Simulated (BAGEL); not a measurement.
# One shape, several levels: doublet C2H2ClF+

We compute a comparison of 4 runs (UHF/STO-3G, UHF/3-21G, ROHF/6-31G*, ROHF/def2-SVPD) of doublet C2H2ClF+. 

The results are computed with BAGEL 1.2.2.

16 further runs of the same task are left out: 16 set aside as unsound or not needed.

## Step 1: The system as given

C2H2ClF+ has 6 atoms, charge +1, and is taken as a doublet. SMILES of the parent species: `C=C(F)Cl`. The shape is that of a PBE0-D4/def2-TZVP optimisation. That shape belongs to the parent species and isn't relaxed for this state.

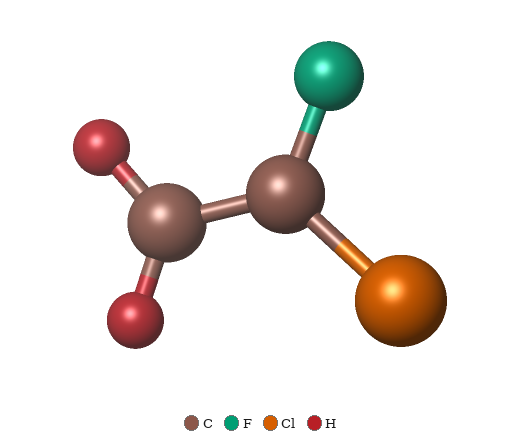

Viewed from a chosen angle; carbon brown, fluorine teal, chlorine orange, hydrogen red.

## Step 2: A single-point energy at UHF/STO-3G (density fitting with qzvpp-jkfit) (run 1)

Input file input.json:

```json
{ "bagel": [

{
  "title": "molecule",
  "basis": "sto-3g",
  "df_basis": "qzvpp-jkfit",
  "angstrom": true,
  "geometry": [
    { "atom": "C", "xyz": [      -0.311700,       0.672400,       0.122900 ] },
    { "atom": "C", "xyz": [       0.305000,      -0.469200,      -0.106800 ] },
    { "atom": "F", "xyz": [       1.613300,      -0.550900,      -0.295000 ] },
    { "atom": "Cl", "xyz": [      -0.446400,      -2.001200,      -0.200600 ] },
    { "atom": "H", "xyz": [       0.261700,       1.588400,       0.162100 ] },
    { "atom": "H", "xyz": [      -1.379800,       0.696600,       0.271100 ] }
  ]
},

{
  "title": "uhf",
  "charge": 1,
  "nopen": 1
},

{
  "title": "print",
  "file": "orbitals.molden",
  "orbitals": true
}

]}
```

Run with:

```sh
$ BAGEL_NUM_THREADS=1 BAGEL input.json > input.out
```

Output:

```text
* using 1 threads per process

  ===============================================================
  ===============================================================

  *** Geometry ***

  { "atom" : "C", "xyz" : [     -0.589028,      1.270652,      0.232247 ] },
  { "atom" : "C", "xyz" : [      0.576366,     -0.886659,     -0.201823 ] },
  { "atom" : "F", "xyz" : [      3.048695,     -1.041050,     -0.557469 ] },
  { "atom" : "Cl", "xyz" : [     -0.843574,     -3.781720,     -0.379079 ] },
  { "atom" : "H", "xyz" : [      0.494541,      3.001641,      0.306325 ] },
  { "atom" : "H", "xyz" : [     -2.607444,      1.316383,      0.512305 ] },

  Number of auxiliary basis functions:      391

  Since a DF basis is specified, we compute 2- and 3-index integrals:
    o Being stored without compression. Storage requirement is 0.002 GB

  Number of basis functions:       26
  Number of electrons      :       40

    * METHOD: MOLECULE                             0.08

  *** Open-shell HF ***

  === Nuclear Repulsion ===
   150.1500934065

      * DIIS with orbital gradients will be used.

  === UHF iteration (sto-3g) ===
      0       -628.04348336          0.05780343           0.02
      1       -628.20399046          0.02848998           0.02
      2       -628.23478887          0.01284604           0.02
      3       -628.24213122          0.00121288           0.02
      4       -628.24245797          0.00036323           0.02
      5       -628.24249973          0.00017742           0.02
      6       -628.24251980          0.00008323           0.02
      7       -628.24252321          0.00004924           0.02
      8       -628.24252484          0.00001689           0.02
      9       -628.24252499          0.00001067           0.02
     10       -628.24252506          0.00000576           0.02
     11       -628.24252509          0.00000204           0.02
     12       -628.24252509          0.00000062           0.02
     13       -628.24252509          0.00000019           0.02
     14       -628.24252509          0.00000007           0.02
     15       -628.24252509          0.00000003           0.02
     16       -628.24252509          0.00000002           0.02
     17       -628.24252509          0.00000001           0.02
    * SCF iteration converged.

    * S^2 (UHF) is 0.7593

    * Permanent dipole moment:
           (    0.262314,    -1.703413,    -0.253420) a.u.

    * METHOD: UHF                                  0.42

    * METHOD: PRINT                                0.00

  ===============================================================
```

Wall time 0.66 s (1 thread of Arm Neoverse V2, shared host).

## Step 3: A single-point energy at UHF/3-21G (density fitting with qzvpp-jkfit) (run 2)

Input file input.json:

```json
{ "bagel" : [

{
  "title" : "molecule",
  "basis" : "3-21g",
  "df_basis" : "qzvpp-jkfit",
  "angstrom" : true,
  "geometry" : [
    { "atom" : "C", "xyz" : [      -0.311700,       0.672400,       0.122900 ] },
    { "atom" : "C", "xyz" : [       0.305000,      -0.469200,      -0.106800 ] },
    { "atom" : "F", "xyz" : [       1.613300,      -0.550900,      -0.295000 ] },
    { "atom" : "Cl", "xyz" : [      -0.446400,      -2.001200,      -0.200600 ] },
    { "atom" : "H", "xyz" : [       0.261700,       1.588400,       0.162100 ] },
    { "atom" : "H", "xyz" : [      -1.379800,       0.696600,       0.271100 ] }
  ]
},

{ "title" : "uhf", "charge" : 1, "nopen" : 1 },

{ "title" : "print", "file" : "orbitals.molden", "orbitals" : true }

]}
```

Run with:

```sh
$ BAGEL_NUM_THREADS=1 BAGEL input.json > input.out
```

Output:

```text
* using 1 threads per process

  ===============================================================
  ===============================================================

  *** Geometry ***

  { "atom" : "C", "xyz" : [     -0.589028,      1.270652,      0.232247 ] },
  { "atom" : "C", "xyz" : [      0.576366,     -0.886659,     -0.201823 ] },
  { "atom" : "F", "xyz" : [      3.048695,     -1.041050,     -0.557469 ] },
  { "atom" : "Cl", "xyz" : [     -0.843574,     -3.781720,     -0.379079 ] },
  { "atom" : "H", "xyz" : [      0.494541,      3.001641,      0.306325 ] },
  { "atom" : "H", "xyz" : [     -2.607444,      1.316383,      0.512305 ] },

  Number of auxiliary basis functions:      391

  Since a DF basis is specified, we compute 2- and 3-index integrals:
    o Being stored without compression. Storage requirement is 0.006 GB

  Number of basis functions:       44
  Number of electrons      :       40

    * METHOD: MOLECULE                             0.09

  *** Open-shell HF ***

  === Nuclear Repulsion ===
   150.1500934065

      * DIIS with orbital gradients will be used.

  === UHF iteration (3-21g) ===
      0       -632.11568524          0.05499859           0.04
      1       -632.21766396          0.03739640           0.04
      2       -632.24822595          0.02406154           0.04
      3       -632.26789615          0.00156177           0.04
      4       -632.26828179          0.00075410           0.04
      5       -632.26840917          0.00039201           0.04
      6       -632.26848053          0.00017751           0.04
      7       -632.26850762          0.00010102           0.04
      8       -632.26851636          0.00004519           0.04
      9       -632.26851885          0.00001606           0.04
     10       -632.26851901          0.00000734           0.04
     11       -632.26851907          0.00000482           0.04
     12       -632.26851909          0.00000236           0.04
     13       -632.26851910          0.00000115           0.04
     14       -632.26851910          0.00000073           0.04
     15       -632.26851910          0.00000037           0.04
     16       -632.26851910          0.00000021           0.04
     17       -632.26851910          0.00000012           0.04
     18       -632.26851910          0.00000007           0.04
     19       -632.26851910          0.00000003           0.04
     20       -632.26851910          0.00000002           0.04
     21       -632.26851910          0.00000001           0.04
    * SCF iteration converged.

    * S^2 (UHF) is 0.7557

    * Permanent dipole moment:
           (    0.879127,    -1.675168,    -0.333601) a.u.

    * METHOD: UHF                                  0.88

    * METHOD: PRINT                                0.00

  ===============================================================
```

Wall time 1.1 s (1 thread of Arm Neoverse V2, shared host).

Run 3 isn't shown in full; the table further down has it.

## Step 4: A single-point energy at ROHF/def2-SVPD (density fitting with qzvpp-jkfit) (run 4)

Input file calc.json:

```json
{ "bagel": [

{
  "title": "molecule",
  "basis": "def2-svpd.json",
  "df_basis": "qzvpp-jkfit",
  "angstrom": true,
  "geometry": [
    { "atom": "C", "xyz": [      -0.311700,       0.672400,       0.122900 ] },
    { "atom": "C", "xyz": [       0.305000,      -0.469200,      -0.106800 ] },
    { "atom": "F", "xyz": [       1.613300,      -0.550900,      -0.295000 ] },
    { "atom": "Cl", "xyz": [      -0.446400,      -2.001200,      -0.200600 ] },
    { "atom": "H", "xyz": [       0.261700,       1.588400,       0.162100 ] },
    { "atom": "H", "xyz": [      -1.379800,       0.696600,       0.271100 ] }
  ]
},

{
  "title": "rohf",
  "charge": 1,
  "nopen": 1
},

{
  "title": "print",
  "file": "orbitals.molden",
  "orbitals": true
}

]}
```

The basis set def2-SVPD is read from a file made from the Basis Set Exchange's data (not shown).

Run with:

```sh
$ BAGEL_NUM_THREADS=1 BAGEL calc.json > calc.out
```

Output:

```text
* using 1 threads per process

  ===============================================================
  ===============================================================

  *** Geometry ***

  { "atom" : "C", "xyz" : [     -0.589028,      1.270652,      0.232247 ] },
  { "atom" : "C", "xyz" : [      0.576366,     -0.886659,     -0.201823 ] },
  { "atom" : "F", "xyz" : [      3.048695,     -1.041050,     -0.557469 ] },
  { "atom" : "Cl", "xyz" : [     -0.843574,     -3.781720,     -0.379079 ] },
  { "atom" : "H", "xyz" : [      0.494541,      3.001641,      0.306325 ] },
  { "atom" : "H", "xyz" : [     -2.607444,      1.316383,      0.512305 ] },

  Number of auxiliary basis functions:      391

  Since a DF basis is specified, we compute 2- and 3-index integrals:
    o Being stored without compression. Storage requirement is 0.035 GB

  Number of basis functions:      106
  Number of electrons      :       40

    * METHOD: MOLECULE                             0.14

  *** Open-shell HF ***

  === Nuclear Repulsion ===
   150.1500934065

      * DIIS with orbital gradients will be used.

  === ROHF iteration (def2-svpd.json) ===
      0       -634.97172616          0.03594396           0.11
      1       -635.09149814          0.02721556           0.11
      2       -635.14116384          0.01825918           0.12
      3       -635.18565461          0.00135862           0.12
      4       -635.18658183          0.00053380           0.12
      5       -635.18684836          0.00027009           0.11
      6       -635.18693579          0.00011796           0.12
      7       -635.18696844          0.00004147           0.12
      8       -635.18697640          0.00002194           0.12
      9       -635.18697908          0.00000814           0.12
     10       -635.18697958          0.00000417           0.11
     11       -635.18697996          0.00000193           0.11
     12       -635.18698001          0.00000100           0.12
     13       -635.18698006          0.00000052           0.12
     14       -635.18698006          0.00000020           0.11
     15       -635.18698009          0.00000010           0.11
     16       -635.18698009          0.00000006           0.11
     17       -635.18698009          0.00000003           0.11
     18       -635.18698009          0.00000001           0.11
     19       -635.18698010          0.00000000           0.11
    * SCF iteration converged.

    * S^2 (ROHF) is 0.7500

    * Permanent dipole moment:
           (    0.822225,    -1.534606,    -0.307899) a.u.

    * METHOD: ROHF                                 2.43

    * METHOD: PRINT                                0.02

  ===============================================================
```

Run time: 2.8 s. Hardware: 1 thread of Arm Neoverse V2, shared host; peak memory 0.12 GiB.

## Step 5: Overview of the runs

```csv
run,level,energy (Eh),⟨S²⟩,wall time
1,UHF/STO-3G (density fitting with qzvpp-jkfit),-628.242525,0.759,0.66 s
2,UHF/3-21G (density fitting with qzvpp-jkfit),-632.268519,0.756,1.1 s
3,"ROHF/6-31G* (density fitting with qzvpp-jkfit, spherical functions)",-635.437842,0.750,1.5 s
4,ROHF/def2-SVPD (density fitting with qzvpp-jkfit),-635.186980,0.750,2.8 s
```

## Step 6: What came out

| quantity | value |
| --- | --- |
| run 4: total energy | -635.18698 Eh |
| run 4: ⟨S²⟩ | 0.750 |

In words: In run 1 the basis is minimal, so the values are rough. All runs together took 6 s, the longest 2.8 s.
